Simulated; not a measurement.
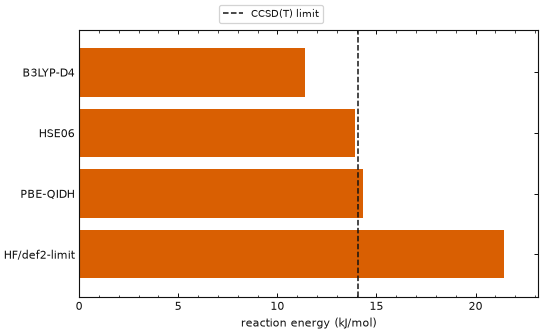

Electronic reaction energy of AlSiNH₅F ([F][AlH][NH][SiH3]) + C₂H₇N (CNC) → C₂H₇AlFN (C[N](C)[AlH][F]) + SiNH₅ (N[SiH3]) (SMILES in brackets) at several levels (functionals in def2-TZVPP unless a basis is named), isolated molecules at PBE0-D4 triple-zeta geometries, minima by their frequencies, no zero-point or thermal terms. The line is frozen-core CCSD(T) at the basis limit (MP2 extrapolated from triple and quadruple zeta, plus CCSD(T) less MP2 in a smaller set). PBE-QIDH holds a correlation term that converges slowly with the basis, so part of the distance to the limit is basis error. No dispersion term is added to HSE06 and PBE-QIDH.

> Which level comes closest to the line (CCSD(T) limit), and which misses most?

Closest HSE06 (13.9 kJ/mol), against 14.0 kJ/mol; farthest HF/def2-limit (21.4 kJ/mol).

> What range do the values span, the line included?

From 11.4 kJ/mol (B3LYP-D4) to 21.4 kJ/mol (HF/def2-limit).

Caveats: one conformer of each flexible molecule.
